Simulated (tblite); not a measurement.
**Saddle-point search of C₂H₁₀NPSi₂**

- system: C₂H₁₀NPSi₂, SMILES C=C[Si@@H](N)P[SiH3]
- method: GFN2-xTB saddle search (eigenvector following) and harmonic vibrations, gas phase (tblite 0.8.0)

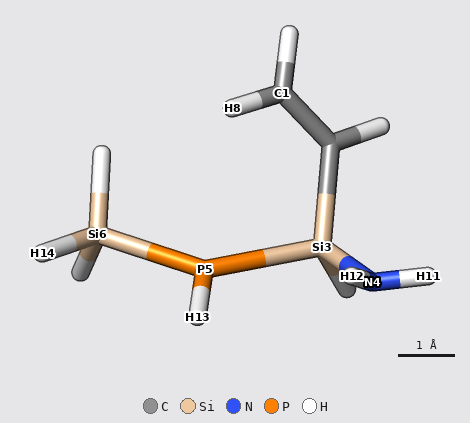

The starting structure (stick view, seen at a tilt; atoms are numbered from 1 in the order of the input).

## Key numbers

| quantity | value |
| --- | --- |
| outcome | converged |
| total energy | −495.9912 eV |
| point group | C1 |
| hardware | 1 CPU thread, shared host |
| wall time | 16 s |
| peak memory | 0.2 GiB |

## Input file
```
{"job": {"xc": "GFN2-xTB", "basis": "xTB", "kind": "saddle"}, "charge": 0, "multiplicity": 1}
C      1.772167     0.249176    -1.275340
C      1.642625    -0.841740    -0.538713
Si     0.340819    -1.090135     0.817496
N      0.850879    -0.862416     2.449139
P     -1.253223     0.408390     0.494790
Si    -2.332905     1.171214    -1.245832
H      2.532070     0.361563    -2.035361
H      1.100057     1.086050    -1.146793
H      2.329784    -1.665196    -0.699162
H     -0.176169    -2.464001     0.755985
H      1.609460    -1.421533     2.804413
H      0.915042     0.078187     2.804767
H     -1.660189     0.977523     1.652255
H     -2.985812     2.400748    -0.805122
H     -1.351912     1.404621    -2.307939
H     -3.332693     0.207551    -1.724584
```

The first line tells a small driver script what to run in tblite; the rest is the geometry in Å.

Run as:
```bash
OMP_NUM_THREADS=1 python <driver script> task.json out
```

## Log
```
step      E/eV     max force
  0    -495.95731   0.1566
  1    -495.95798   0.0709
  2    -495.95991   0.0963
  3    -495.96236   0.1025
  4    -495.96431   0.1379
  5    -495.96659   0.1717
  6    -495.97008   0.1033
  7    -495.97251   0.1157
  8    -495.97454   0.1825
  9    -495.97488   0.2150
 10    -495.97851   0.1675
 11    -495.98183   0.0764
 12    -495.98347   0.1088
 13    -495.98541   0.0538
 14    -495.98537   0.1531
 15    -495.98623   0.0190
 16    -495.98717   0.0199
 17    -495.98782   0.0398
 18    -495.98856   0.0585
 19    -495.98925   0.0437
 20    -495.98931   0.1074
 21    -495.98972   0.0265
 22    -495.99015   0.0285
 23    -495.99052   0.0233
 24    -495.99078   0.0364
 25    -495.99092   0.0422
 26    -495.99110   0.0224
 27    -495.99115   0.0079
 28    -495.99114   0.0188
 29    -495.99118   0.0022
lowest wavenumbers (cm-1): -399.4 24.6 44.8 73.0 102.9 131.4
```

## Trajectory as extended XYZ (Å, eV, eV/Å), 12 frames, from step=0 to step=29
```
16
Properties=species:S:1:pos:R:3:forces:R:3 step=0 energy=-495.95731
C     1.7722    0.2492   -1.2753   -0.0080  -0.0150  -0.0050
C     1.6426   -0.8417   -0.5387    0.0020   0.0010  -0.0050
Si    0.3408   -1.0901    0.8175   -0.0270  -0.0310  -0.0090
N     0.8509   -0.8624    2.4491    0.0050   0.0120  -0.0040
P    -1.2532    0.4084    0.4948    0.1070   0.1100  -0.0310
Si   -2.3329    1.1712   -1.2458   -0.0430  -0.0460   0.0180
H     2.5321    0.3616   -2.0354   -0.0160  -0.0030   0.0130
H     1.1001    1.0861   -1.1468    0.0140  -0.0210   0.0080
H     2.3298   -1.6652   -0.6992    0.0100   0.0180   0.0000
H    -0.1762   -2.4640    0.7560   -0.0090   0.0080   0.0000
H     1.6095   -1.4215    2.8044   -0.0030  -0.0020  -0.0040
H     0.9150    0.0782    2.8048   -0.0080   0.0140   0.0090
H    -1.6602    0.9775    1.6523   -0.0480  -0.0670  -0.0060
H    -2.9858    2.4007   -0.8051    0.0230   0.0000  -0.0040
H    -1.3519    1.4046   -2.3079   -0.0200   0.0050   0.0080
H    -3.3327    0.2076   -1.7246    0.0210   0.0160   0.0110
16
Properties=species:S:1:pos:R:3:forces:R:3 step=2 energy=-495.95991
C     1.7571    0.2459   -1.2784   -0.0030  -0.0080   0.0010
C     1.6502   -0.8479   -0.5428    0.0010   0.0050  -0.0050
Si    0.3610   -1.1131    0.8212   -0.0160   0.0040   0.0150
N     0.8629   -0.8232    2.4462    0.0100   0.0080  -0.0010
P    -1.3019    0.3059    0.4750   -0.0040   0.0320  -0.0110
Si   -2.3193    1.1971   -1.2450   -0.0450   0.0030   0.0160
H     2.5090    0.3716   -2.0436   -0.0050  -0.0010   0.0040
H     1.0740    1.0720   -1.1420    0.0030  -0.0080   0.0000
H     2.3505   -1.6588   -0.7086    0.0020   0.0080   0.0020
H    -0.1115   -2.5045    0.7948    0.0020   0.0150   0.0010
H     1.6403   -1.3442    2.8194   -0.0140   0.0120  -0.0080
H     0.8813    0.1265    2.7844   -0.0030  -0.0180  -0.0060
H    -1.7633    0.8063    1.6458    0.0030  -0.0340  -0.0400
H    -2.8408    2.4925   -0.8006    0.0370  -0.0710  -0.0280
H    -1.3266    1.3332   -2.3138   -0.0390  -0.0050   0.0290
H    -3.4229    0.3408   -1.7119    0.0690   0.0590   0.0320
16
Properties=species:S:1:pos:R:3:forces:R:3 step=5 energy=-495.96659
C     1.7420    0.2217   -1.3065    0.0030   0.0040  -0.0070
C     1.6757   -0.8497   -0.5350   -0.0050  -0.0040   0.0080
Si    0.3886   -1.1285    0.8264   -0.0110   0.0070   0.0180
N     0.8633   -0.7776    2.4480    0.0090   0.0010  -0.0030
P    -1.3296    0.2109    0.4318   -0.0810   0.0440   0.1140
Si   -2.3072    1.2458   -1.2300   -0.0210  -0.0070   0.0100
H     2.4939    0.3534   -2.0705    0.0020   0.0000   0.0000
H     1.0239    1.0214   -1.2028   -0.0100   0.0100   0.0000
H     2.4119   -1.6337   -0.6674    0.0110  -0.0090  -0.0010
H    -0.0296   -2.5381    0.8372    0.0030   0.0170   0.0000
H     1.6496   -1.2641    2.8480   -0.0100   0.0080  -0.0050
H     0.8423    0.1796    2.7637    0.0000  -0.0140  -0.0060
H    -1.9004    0.5677    1.6142    0.0670  -0.0500  -0.1500
H    -2.7014    2.5790   -0.7658    0.0240  -0.0440  -0.0190
H    -1.3248    1.3042   -2.3122   -0.0260  -0.0020   0.0180
H    -3.4981    0.5082   -1.6789    0.0450   0.0380   0.0220
16
Properties=species:S:1:pos:R:3:forces:R:3 step=7 energy=-495.97251
C     1.7304    0.2309   -1.3074    0.0000   0.0000   0.0000
C     1.6846   -0.8383   -0.5311    0.0000   0.0010   0.0000
Si    0.4023   -1.1361    0.8300   -0.0050   0.0040   0.0070
N     0.8649   -0.7590    2.4492    0.0070   0.0030   0.0020
P    -1.3426    0.1596    0.4079   -0.0630   0.0270   0.0840
Si   -2.2930    1.2614   -1.2240   -0.0410   0.0350  -0.0340
H     2.4808    0.3737   -2.0710   -0.0010   0.0010   0.0010
H     0.9958    1.0168   -1.2089   -0.0010   0.0010   0.0000
H     2.4371   -1.6079   -0.6584    0.0020   0.0010   0.0000
H     0.0144   -2.5536    0.8557    0.0020   0.0060  -0.0010
H     1.6618   -1.2214    2.8565   -0.0070   0.0050  -0.0030
H     0.8166    0.1997    2.7573    0.0000  -0.0110  -0.0030
H    -1.9987    0.3985    1.5728    0.0510  -0.0280  -0.1000
H    -2.5300    2.6498   -0.7980    0.0250  -0.1030  -0.0400
H    -1.3467    1.1848   -2.3393   -0.0640   0.0040   0.0540
H    -3.5776    0.6411   -1.5913    0.0950   0.0540   0.0330
16
Properties=species:S:1:pos:R:3:forces:R:3 step=10 energy=-495.97851
C     1.7009    0.2319   -1.3243   -0.0050  -0.0200   0.0230
C     1.7027   -0.8158   -0.5169    0.0070   0.0210  -0.0210
Si    0.4199   -1.1429    0.8359   -0.0110   0.0040   0.0020
N     0.8609   -0.7483    2.4570    0.0160   0.0150   0.0160
P    -1.3475    0.1133    0.3870   -0.0910   0.0360   0.1250
Si   -2.2626    1.2877   -1.2141   -0.0420   0.0280  -0.0120
H     2.4511    0.3916   -2.0848    0.0010   0.0010   0.0030
H     0.9248    0.9810   -1.2561    0.0150  -0.0150   0.0020
H     2.4963   -1.5486   -0.6131   -0.0120   0.0160  -0.0020
H     0.0638   -2.5686    0.8649    0.0010   0.0040  -0.0020
H     1.6753   -1.1752    2.8693   -0.0180   0.0100  -0.0070
H     0.7647    0.2064    2.7681    0.0060  -0.0300  -0.0080
H    -2.1081    0.1971    1.5117    0.0890  -0.0160  -0.1410
H    -2.3182    2.7147   -0.8499    0.0130  -0.1010  -0.0270
H    -1.3969    1.0739   -2.3737   -0.0450   0.0090   0.0340
H    -3.6272    0.8016   -1.4610    0.0760   0.0380   0.0150
16
Properties=species:S:1:pos:R:3:forces:R:3 step=13 energy=-495.98541
C     1.6782    0.2810   -1.3173   -0.0100  -0.0030   0.0120
C     1.7153   -0.7567   -0.4984    0.0130   0.0020  -0.0100
Si    0.4210   -1.1363    0.8304    0.0090  -0.0030   0.0110
N     0.8425   -0.7955    2.4691    0.0190   0.0010   0.0060
P    -1.3494    0.1181    0.3997   -0.0060  -0.0030  -0.0030
Si   -2.2492    1.2568   -1.2335    0.0020   0.0190  -0.0250
H     2.4351    0.4697   -2.0644   -0.0050   0.0030   0.0050
H     0.8646    0.9924   -1.2723    0.0280  -0.0240   0.0010
H     2.5461   -1.4508   -0.5713   -0.0250   0.0250   0.0000
H     0.0780   -2.5654    0.8105    0.0020   0.0060   0.0000
H     1.6302   -1.2662    2.8862   -0.0270   0.0180  -0.0160
H     0.7819    0.1550    2.8003    0.0010  -0.0210  -0.0060
H    -2.0980    0.2272    1.5208    0.0030  -0.0010  -0.0060
H    -2.1023    2.7046   -1.0155   -0.0010  -0.0430  -0.0130
H    -1.5213    0.8449   -2.4340   -0.0310   0.0090   0.0430
H    -3.6728    0.9212   -1.3103    0.0280   0.0150   0.0030
16
Properties=species:S:1:pos:R:3:forces:R:3 step=15 energy=-495.98623
C     1.6755    0.2908   -1.3117    0.0000  -0.0010   0.0030
C     1.7118   -0.7515   -0.4991    0.0030   0.0020  -0.0020
Si    0.4196   -1.1367    0.8298    0.0030   0.0000   0.0040
N     0.8427   -0.8012    2.4687    0.0100   0.0000   0.0040
P    -1.3509    0.1190    0.4046   -0.0060  -0.0030  -0.0020
Si   -2.2451    1.2498   -1.2370    0.0150   0.0090   0.0010
H     2.4311    0.4830   -2.0591    0.0000   0.0010   0.0020
H     0.8640    1.0028   -1.2610    0.0040  -0.0030   0.0010
H     2.5406   -1.4459   -0.5779   -0.0020   0.0030   0.0000
H     0.0778   -2.5657    0.8047    0.0020   0.0020  -0.0010
H     1.6338   -1.2691    2.8815   -0.0140   0.0100  -0.0080
H     0.7771    0.1470    2.8049    0.0000  -0.0090  -0.0030
H    -2.0981    0.2333    1.5258    0.0030  -0.0020  -0.0060
H    -2.0738    2.6963   -1.0423    0.0040  -0.0080  -0.0050
H    -1.5341    0.8110   -2.4354   -0.0090  -0.0040   0.0090
H    -3.6721    0.9369   -1.2967   -0.0130   0.0030   0.0030
16
Properties=species:S:1:pos:R:3:forces:R:3 step=18 energy=-495.98856
C     1.6663    0.3085   -1.3068   -0.0020   0.0060  -0.0040
C     1.7176   -0.7315   -0.4924    0.0020  -0.0050   0.0040
Si    0.4242   -1.1401    0.8283    0.0010  -0.0010   0.0000
N     0.8370   -0.8073    2.4702   -0.0010   0.0050   0.0010
P    -1.3561    0.1001    0.4013   -0.0040   0.0030   0.0040
Si   -2.2313    1.2457   -1.2398   -0.0210   0.0160  -0.0300
H     2.4236    0.5151   -2.0486   -0.0020   0.0010   0.0010
H     0.8399    1.0041   -1.2635    0.0040  -0.0030  -0.0010
H     2.5608   -1.4092   -0.5643   -0.0030   0.0040   0.0020
H     0.0995   -2.5729    0.7934    0.0010   0.0010   0.0000
H     1.6387   -1.2578    2.8806    0.0000   0.0000   0.0010
H     0.7461    0.1360    2.8137    0.0000  -0.0070  -0.0020
H    -2.1331    0.1694    1.5055    0.0040  -0.0020  -0.0060
H    -1.9298    2.6821   -1.1172   -0.0090  -0.0500  -0.0080
H    -1.6215    0.7105   -2.4579   -0.0260   0.0190   0.0400
H    -3.6820    1.0474   -1.2025    0.0570   0.0130  -0.0010
16
Properties=species:S:1:pos:R:3:forces:R:3 step=21 energy=-495.98972
C     1.6552    0.3075   -1.3159   -0.0040  -0.0050   0.0080
C     1.7266   -0.7167   -0.4828    0.0050   0.0060  -0.0080
Si    0.4298   -1.1405    0.8293    0.0000  -0.0010   0.0000
N     0.8323   -0.8092    2.4741    0.0010   0.0020   0.0010
P    -1.3588    0.0850    0.3954   -0.0110   0.0030   0.0130
Si   -2.2218    1.2511   -1.2381   -0.0110   0.0070  -0.0100
H     2.4148    0.5229   -2.0528   -0.0010   0.0010   0.0010
H     0.8092    0.9806   -1.2936    0.0110  -0.0110   0.0000
H     2.5893   -1.3719   -0.5337   -0.0100   0.0110   0.0000
H     0.1176   -2.5759    0.7887    0.0010   0.0010   0.0000
H     1.6368   -1.2528    2.8868   -0.0020   0.0010  -0.0010
H     0.7291    0.1315    2.8211    0.0000  -0.0040  -0.0010
H    -2.1582    0.1178    1.4856    0.0110  -0.0010  -0.0150
H    -1.8516    2.6722   -1.1436   -0.0040  -0.0230  -0.0030
H    -1.6749    0.6818   -2.4690   -0.0110   0.0080   0.0140
H    -3.6754    1.1166   -1.1515    0.0260   0.0050   0.0000
16
Properties=species:S:1:pos:R:3:forces:R:3 step=23 energy=-495.99052
C     1.6503    0.3119   -1.3232   -0.0060  -0.0050   0.0090
C     1.7398   -0.6946   -0.4706    0.0070   0.0050  -0.0080
Si    0.4339   -1.1384    0.8259    0.0020  -0.0010   0.0010
N     0.8220   -0.8250    2.4775   -0.0010   0.0010  -0.0010
P    -1.3572    0.0838    0.3945    0.0000   0.0010   0.0000
Si   -2.2205    1.2481   -1.2401   -0.0080   0.0050  -0.0120
H     2.4154    0.5387   -2.0511   -0.0030   0.0010   0.0010
H     0.7832    0.9583   -1.3269    0.0150  -0.0130   0.0010
H     2.6235   -1.3230   -0.4954   -0.0140   0.0130  -0.0010
H     0.1292   -2.5749    0.7663    0.0000   0.0010   0.0000
H     1.6230   -1.2730    2.8922    0.0000   0.0000   0.0000
H     0.7154    0.1115    2.8344    0.0000  -0.0020  -0.0010
H    -2.1562    0.1149    1.4839    0.0000  -0.0010  -0.0010
H    -1.7847    2.6527   -1.1936   -0.0050  -0.0180  -0.0020
H    -1.7438    0.6314   -2.4780   -0.0090   0.0090   0.0170
H    -3.6732    1.1775   -1.0959    0.0230   0.0030  -0.0020
16
Properties=species:S:1:pos:R:3:forces:R:3 step=26 energy=-495.99110
C     1.6390    0.3018   -1.3424   -0.0030  -0.0030   0.0050
C     1.7592   -0.6675   -0.4516    0.0030   0.0030  -0.0050
Si    0.4445   -1.1380    0.8259    0.0000  -0.0010   0.0000
N     0.8109   -0.8281    2.4830    0.0000   0.0010   0.0000
P    -1.3606    0.0581    0.3802   -0.0040   0.0020   0.0040
Si   -2.2113    1.2598   -1.2344   -0.0090   0.0060  -0.0090
H     2.4099    0.5446   -2.0588   -0.0010   0.0000   0.0010
H     0.7394    0.8998   -1.3905    0.0080  -0.0070   0.0010
H     2.6750   -1.2478   -0.4321   -0.0080   0.0070  -0.0010
H     0.1614   -2.5784    0.7554    0.0000   0.0000   0.0000
H     1.6146   -1.2652    2.9039   -0.0010   0.0000   0.0000
H     0.6829    0.1035    2.8457    0.0000  -0.0010  -0.0010
H    -2.1901    0.0322    1.4467    0.0040   0.0000  -0.0050
H    -1.6702    2.6279   -1.2303   -0.0070  -0.0170  -0.0010
H    -1.8505    0.6056   -2.4931   -0.0050   0.0100   0.0150
H    -3.6540    1.2915   -1.0076    0.0220   0.0000  -0.0040
16
Properties=species:S:1:pos:R:3:forces:R:3 step=29 energy=-495.99118
C     1.6356    0.2897   -1.3531    0.0010   0.0010  -0.0010
C     1.7652   -0.6628   -0.4460   -0.0010  -0.0010   0.0010
Si    0.4482   -1.1376    0.8272    0.0000   0.0000   0.0000
N     0.8089   -0.8235    2.4847    0.0000   0.0000   0.0000
P    -1.3615    0.0486    0.3734    0.0010   0.0000   0.0000
Si   -2.2089    1.2694   -1.2287    0.0010   0.0000   0.0000
H     2.4081    0.5353   -2.0667    0.0000   0.0000   0.0000
H     0.7260    0.8702   -1.4180   -0.0020   0.0010   0.0000
H     2.6909   -1.2258   -0.4096    0.0020  -0.0010   0.0000
H     0.1710   -2.5792    0.7581    0.0000   0.0000   0.0000
H     1.6141   -1.2550    2.9084    0.0000   0.0000   0.0000
H     0.6733    0.1073    2.8465    0.0000   0.0000   0.0000
H    -2.2038   -0.0037    1.4285    0.0000   0.0000   0.0010
H    -1.6528    2.6301   -1.2179    0.0000   0.0010   0.0000
H    -1.8663    0.6241   -2.4962    0.0000  -0.0010  -0.0010
H    -3.6480    1.3129   -0.9907   -0.0020   0.0000   0.0000
```

Hardware: one thread of Arm Neoverse N1. The machine was shared with other jobs.
